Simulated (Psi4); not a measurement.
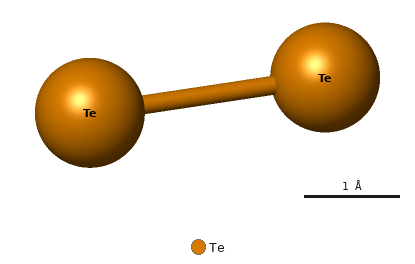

Fig. 1: The input geometry (ball-and-stick view, seen at a tilt).

Geometry relaxation of Te2 (part 1 of 3)

System: Te2 (ditellurium), multiplicity 3, SMILES [Te]=[Te].
Method: PBEh-3c/def2-mSVP, UKS, core potentials def2 (Psi4 1.11).

The geometry comes from this level: GFN2-xTB.

The program's output
```
Psi4 1.11 release

gradient() will perform analytic gradient computation.

   => Loading Basis Set <=

    Name: DEF2-MSVP
    Role: ORBITAL
    Keyword: BASIS

    !!!  WARNING: ECP capability is in beta. Please check occupations closely.  !!!

   => PBEH3C: Empirical Dispersion <=

        s6 =       1.000000
        s8 =       0.000000
        a1 =       0.486000
        a2 =       4.500000

         ---------------------------------------------------------
                                   SCF
                              UKS Reference
                        1 Threads,   1525 MiB Core
         ---------------------------------------------------------

  ==> Geometry <==

    Molecular point group: d2h
    Full point group: D_inf_h

    Geometry (in Angstrom), charge = 0, multiplicity = 3:

       Center              X                  Y                   Z               Mass
    ------------   -----------------  -----------------  -----------------  -----------------
         TE           0.000000000000     0.000000000000    -1.301285000000   129.906222748000
         TE           0.000000000000     0.000000000000     1.301285000000   129.906222748000

  Running in d2h symmetry.

  Rotational constants: A = ************  B =      0.03832  C =      0.03832 [cm^-1]
  Rotational constants: A = ************  B =   1148.71529  C =   1148.71529 [MHz]
  Nuclear repulsion =  117.117339147811578

  Charge       = 0
  Multiplicity = 3
  Electrons    = 48
  Nalpha       = 25
  Nbeta        = 23

  ==> Algorithm <==

  SCF Algorithm Type is DF.
  DIIS enabled.
  MOM disabled.
  Fractional occupation disabled.
  Guess Type is SAD.
  Energy threshold   = 1.00e-08
  Density threshold  = 1.00e-08
  Integral threshold = 1.00e-12

  ==> Primary Basis <==

  Basis Set: DEF2-MSVP
    Blend: DEF2-MSVP
    Number of shells: 20
    Number of basis functions: 52
    Number of Cartesian functions: 56
    Spherical Harmonics?: true
    Max angular momentum: 2

  Core potential: DEF2-MSVP
    Number of shells: 8
    Number of ECP primitives: 36
    Number of ECP core electrons: 56
    Max angular momentum: 3

  ==> DFT Potential <==

   => LibXC <=

    Version 7.1.2

   => Composite Functional: PBEH3C <=

    PBE Hybrid based 3C composite method with a small basis set, gCP and D3(BJ)

    Deriv               =              1
    GGA                 =           TRUE
    Meta                =          FALSE

    Exchange Hybrid     =           TRUE
    MP2 Hybrid          =          FALSE

   => Exchange Functionals <=

    0.5800     XC_GGA_X_PBE

   => Exact (HF) Exchange <=

    0.4200               HF

   => Correlation Functionals <=

    1.0000     XC_GGA_C_PBE

   => LibXC Density Thresholds  <==

    XC_GGA_C_PBE:  1.00E-12
    XC_GGA_X_PBE:  1.00E-15

   => Molecular Quadrature <=

    Radial Scheme          =       TREUTLER
    Pruning Scheme         =           NONE
    Nuclear Scheme         =       TREUTLER

    Blocking Scheme        =         OCTREE
    BS radius alpha        =              1
    Pruning alpha          =              1
    Radial Points          =             75
    Spherical Points       =            302
    Total Points           =          39624
    Total Blocks           =            368
    Max Points             =            251
    Max Functions          =             52
    Weights Tolerance      =       1.00E-15

   => Loading Basis Set <=

    Name: (DEF2-MSVP AUX)
    Role: JKFIT
    Keyword: DF_BASIS_SCF

  ==> Integral Setup <==

  DFHelper Memory: AOs need 0.011 GiB; user supplied 1.066 GiB.
  SCF_SUBTYPE=INCORE selected. In-core MEM_DF algorithm will be used.
  Using in-core AOs.

  ==> MemDFJK: Density-Fitted J/K Matrices <==

    J tasked:                   Yes
    K tasked:                   Yes
    wK tasked:                   No
    Memory [MiB]:              1091
    Algorithm:                 Core
    Schwarz Cutoff:           1E-12
    Mask sparsity (%):       0.6657
    Fitting Condition:        1E-10

   => Auxiliary Basis Set <=

  Basis Set: (DEF2-MSVP AUX)
    Blend: DEF2-UNIVERSAL-JKFIT
    Number of shells: 92
    Number of basis functions: 436
    Number of Cartesian functions: 618
    Spherical Harmonics?: true
    Max angular momentum: 5

  Cached 100.0% of DFT collocation blocks in 0.052 [GiB].

  Minimum eigenvalue in the overlap matrix is 2.5732283047E-02.
  Reciprocal condition number of the overlap matrix is 7.9249005219E-03.
    Using symmetric orthogonalization.

  ==> Pre-Iterations <==

  SCF Guess: Superposition of Atomic Densities via on-the-fly atomic UHF (no occupation information).

   -------------------------
    Irrep   Nso     Nmo
   -------------------------
     Ag        12      12
     B1g        2       2
     B2g        6       6
     B3g        6       6
     Au         2       2
     B1u       12      12
     B2u        6       6
     B3u        6       6
   -------------------------
    Total      52      52
   -------------------------

  ==> Iterations <==

                           Total Energy        Delta E     RMS |[F,P]|

   @DF-UKS iter SAD:  -531.60340275944907   -5.31603e+02   0.00000e+00
   @DF-UKS iter   1:  -535.99774048154802   -4.39434e+00   2.10152e-02 ADIIS/DIIS
   @DF-UKS iter   2:  -536.08546270602289   -8.77222e-02   1.42411e-02 ADIIS/DIIS
   @DF-UKS iter   3:  -536.13232996099532   -4.68673e-02   1.25963e-03 ADIIS/DIIS
   @DF-UKS iter   4:  -536.13285422160652   -5.24261e-04   3.62419e-04 ADIIS/DIIS
   @DF-UKS iter   5:  -536.13289956025392   -4.53386e-05   4.00950e-05 DIIS
   @DF-UKS iter   6:  -536.13290054861227   -9.88358e-07   5.46513e-06 DIIS
   @DF-UKS iter   7:  -536.13290057572840   -2.71161e-08   5.14222e-07 DIIS
   @DF-UKS iter   8:  -536.13290057597192   -2.43517e-10   7.16644e-08 DIIS
   @DF-UKS iter   9:  -536.13290057597635   -4.43379e-12   8.57339e-09 DIIS
  Energy and wave function converged.

  ==> Post-Iterations <==

   Electrons on quadrature grid:
      Nalpha   =   24.9999997932 ; deviation = -2.068e-07
      Nbeta    =   22.9999994828 ; deviation = -5.172e-07
      Ntotal   =   47.9999992759 ; deviation = -7.241e-07

   @Spin Contamination Metric:   8.847642518E-03
   @S^2 Expected:                2.000000000E+00
   @S^2 Observed:                2.008847643E+00
   @S   Expected:                1.000000000E+00
   @S   Observed:                1.000000000E+00

    Orbital Energies [Eh]
    ---------------------

    Alpha Occupied:

       1Ag    -6.530391     1B1u   -6.530352     2Ag    -4.620222
       2B1u   -4.619753     1B3u   -4.615805     1B2u   -4.615805
       1B2g   -4.615758     1B3g   -4.615758     3Ag    -1.732220
       2B3u   -1.726295     2B2u   -1.726295     2B2g   -1.723067
       2B3g   -1.723067     3B1u   -1.722486     1B1g   -1.720210
       4Ag    -1.720201     1Au    -1.719898     4B1u   -1.719890
       5Ag    -0.757302     5B1u   -0.643670     6Ag    -0.368078
       3B3u   -0.343603     3B2u   -0.343603     3B2g   -0.266282
       3B3g   -0.266282

    Alpha Virtual:

       6B1u   -0.054112     7Ag     0.197309     8Ag     0.261272
       4B3u    0.263388     4B2u    0.263388     7B1u    0.287887
       2B1g    0.323089     9Ag     0.323093     5B3u    0.347235
       5B2u    0.347235     4B3g    0.369070     4B2g    0.369070
       2Au     0.392088     8B1u    0.392092     9B1u    0.398414
      10Ag     0.558326     5B2g    0.563516     5B3g    0.563516
      10B1u    0.832220    11Ag    18.582616     6B3u   18.632906
       6B2u   18.632906     6B2g   18.764738     6B3g   18.764738
      11B1u   19.249349    12Ag    52.478405    12B1u   52.640596

    Beta Occupied:

       1Ag    -6.525663     1B1u   -6.525617     2Ag    -4.618867
       2B1u   -4.618386     1B3u   -4.609423     1B2u   -4.609423
       1B2g   -4.609369     1B3g   -4.609369     3Ag    -1.729274
       2B3u   -1.722391     2B2u   -1.722391     3B1u   -1.719343
       2B2g   -1.719005     2B3g   -1.719005     1B1g   -1.713209
       4Ag    -1.713201     1Au    -1.712672     4B1u   -1.712664
       5Ag    -0.723565     5B1u   -0.589372     6Ag    -0.350465
       3B2u   -0.288623     3B3u   -0.288623

    Beta Virtual:

       3B3g   -0.127877     3B2g   -0.127877     6B1u   -0.037647
       7Ag     0.208130     8Ag     0.273077     4B2u    0.285841
       4B3u    0.285841     7B1u    0.304943     2B1g    0.360744
       9Ag     0.360747     5B2u    0.368763     5B3u    0.368763
       4B3g    0.394163     4B2g    0.394163     8B1u    0.410883
       2Au     0.438608     9B1u    0.438611    10Ag     0.569389
       5B3g    0.587870     5B2g    0.587870    10B1u    0.846910
      11Ag    18.584312     6B2u   18.641671     6B3u   18.641671
       6B3g   18.773621     6B2g   18.773621    11B1u   19.251996
      12Ag    52.480920    12B1u   52.643080

    Final Occupation by Irrep:
             Ag   B1g   B2g   B3g    Au   B1u   B2u   B3u
    DOCC [     6,    1,    2,    2,    1,    5,    3,    3 ]
    SOCC [     0,    0,    1,    1,    0,    0,    0,    0 ]
    NA   [     6,    1,    3,    3,    1,    5,    3,    3 ]
    NB   [     6,    1,    2,    2,    1,    5,    3,    3 ]

  @DF-UKS Final Energy:  -536.13290057597635

   => Energetics <=

    Nuclear Repulsion Energy =            117.1173391478115775
    One-Electron Energy =               -1167.9239929069117352
    Two-Electron Energy =                 539.7053381451147516
    DFT Exchange-Correlation Energy =     -25.0318479391309765
    Empirical Dispersion Energy =           0.0002629771399978
    VV10 Nonlocal Energy =                  0.0000000000000000
    Total Energy =                       -536.1329005759763504

  UHF NO Occupations:
  HONO-2 :    3B3u 1.9982400
  HONO-1 :    3B3g 1.0000000
  HONO-0 :    3B2g 1.0000000
  LUNO+0 :    4B3u 0.0017600
  LUNO+1 :    4B2u 0.0017600
  LUNO+2 :    6B1u 0.0004517
  LUNO+3 :    7 Ag 0.0003462

Computation Completed

Properties will be evaluated at   0.000000,   0.000000,   0.000000 [a0]

Properties computed using the SCF density matrix

 Multipole Moments:

 ------------------------------------------------------------------------------------
     Multipole            Electronic (a.u.)      Nuclear  (a.u.)        Total (a.u.)
 ------------------------------------------------------------------------------------

 L = 1.  Multiply by 2.5417464519 to convert [e a0] to [Debye]
 Dipole X            :          0.0000000            0.0000000            0.0000000
 Dipole Y            :          0.0000000            0.0000000            0.0000000
 Dipole Z            :          0.0000000            0.0000000            0.0000000
 Magnitude           :                                                    0.0000000

 ------------------------------------------------------------------------------------

	total time  =          6 seconds =       0.10 minutes

         ------------------------------------------------------------
                                   SCF GRAD
         ------------------------------------------------------------

  ==> Geometry <==

    Molecular point group: d2h
    Full point group: D_inf_h

    Geometry (in Angstrom), charge = 0, multiplicity = 3:

       Center              X                  Y                   Z               Mass
    ------------   -----------------  -----------------  -----------------  -----------------
         TE           0.000000000000     0.000000000000    -1.301285000000   129.906222748000
         TE           0.000000000000     0.000000000000     1.301285000000   129.906222748000

  Nuclear repulsion =  117.117339147811578

  ==> Basis Set <==

  Basis Set: DEF2-MSVP
    Blend: DEF2-MSVP
    Number of shells: 20
    Number of basis functions: 52
    Number of Cartesian functions: 56
    Spherical Harmonics?: true
    Max angular momentum: 2

  Core potential: DEF2-MSVP
    Number of shells: 8
    Number of ECP primitives: 36
    Number of ECP core electrons: 56
    Max angular momentum: 3

  ==> DFJKGrad: Density-Fitted SCF Gradients <==

    Gradient:                    1
    J tasked:                  Yes
    K tasked:                  Yes
    wK tasked:                  No
    Integrals threads:           1
    Memory [MiB]:             1144
    Schwarz Cutoff:          1E-12
    Fitting Condition:       1E-10

   => Auxiliary Basis Set <=

  Basis Set: (DEF2-MSVP AUX)
    Blend: DEF2-UNIVERSAL-JKFIT
    Number of shells: 92
    Number of basis functions: 436
    Number of Cartesian functions: 618
    Spherical Harmonics?: true
    Max angular momentum: 5

   => Molecular Quadrature <=

    Radial Scheme          =       TREUTLER
    Pruning Scheme         =           NONE
    Nuclear Scheme         =       TREUTLER

    Blocking Scheme        =         OCTREE
    BS radius alpha        =              1
    Pruning alpha          =              1
    Radial Points          =             75
    Spherical Points       =            302
    Total Points           =          39624
    Total Blocks           =            368
    Max Points             =            251
    Max Functions          =             52
    Weights Tolerance      =       1.00E-15

  -Total Gradient:
     Atom            X                  Y                   Z
    ------   -----------------  -----------------  -----------------
       1        0.000000000000     0.000000000000    -0.018489821114
       2        0.000000000000    -0.000000000000     0.018489821114

	total time  =          3 seconds =       0.05 minutes

    			-----------------------------------------

    			 OPTKING 3.0: for geometry optimizations

    			        with contributions from

    			-----------------------------------------

	                            ===> Fragment 1 <==

	 Z (Atomic Numbers)          Masses                          Geom
	      52.000000            129.906223         0.00000000  0.00000000 -2.45907226
	      52.000000            129.906223         0.00000000  0.00000000  2.45907226

	 - Coordinate -           - BOHR/RAD -       - ANG/DEG -
	 R(1,2)           =         4.918145           2.602570

	        --- Internal Coordinate Step in ANG or DEG, aJ/ANG or AJ/DEG ---
	-------------------------------------------------------------------------------
	           Coordinate      Previous         Force          Change          New
	           ----------      --------        ------          ------        ------
	               R(1,2)       2.60257       -0.15233       -0.12352       2.47905
	-------------------------------------------------------------------------------

	                                 ==> Convergence Check <==

	Measures of convergence in internal coordinates in au.

	Criteria marked as inactive (o), active & met (*), and active & unmet ( ).

	----------------------------------------------------------------------------------------------~
	   Step    Total Energy     Delta E     Max Force     RMS Force      Max Disp      RMS Disp   ~
	----------------------------------------------------------------------------------------------~
	  Convergence Criteria     1.00e-06 *    3.00e-04 *             o    1.20e-03 *             o~
	----------------------------------------------------------------------------------------------~
	     1    -536.13290058   -5.36e+02      1.85e-02      1.85e-02 o    2.33e-01      2.33e-01 o  ~
	----------------------------------------------------------------------------------------------

Next Geometry in Ang
	Fragment 1 (Ang)

	   Te   0.0000000000   0.0000000000  -1.2395228572
	   Te   0.0000000000   0.0000000000   1.2395228572
```

The Psi4 run behind this (2 atoms in its input) needed 29 s on one thread of Intel Xeon Platinum 8259CL (Skylake/Cascade Lake). Launch command: `psi4 -n 1 job.in job.out`. The host was shared with other jobs.
